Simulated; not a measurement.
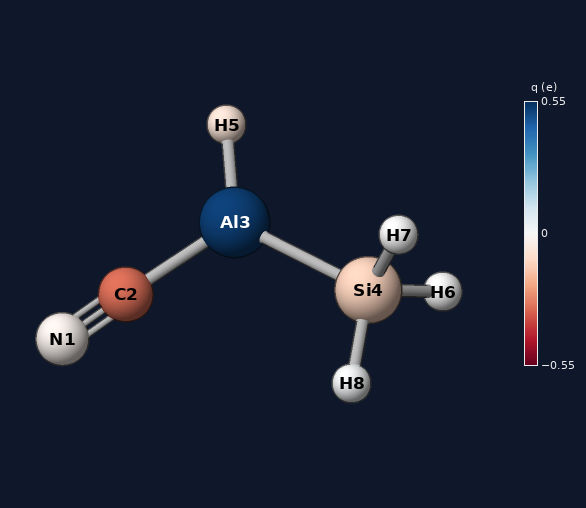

Atoms are coloured by their Mulliken charges. Computed geometry: PBE0-D4/def2-TZVP optimisation. No frequency run is at hand to confirm it as a minimum. Properties computed with RKS PBE0-D4/def2-TZVP.

Give the Mulliken charges atom by atom.

```
atom  value (e)
  N1      −0.02
  C2      −0.31
 Al3       0.51
 Si4      −0.12
  H5      −0.07
  H6       0.00
  H7       0.00
  H8       0.01
```

Mulliken values depend strongly on the basis set and can even reverse the polarity of a bond.

Time and hardware: the PBE0-D4/def2-TZVP relaxation behind this (8 atoms in its input) took 28 s of wall time on 2 threads of Arm Neoverse V1. The host was shared, and the program was a development build.
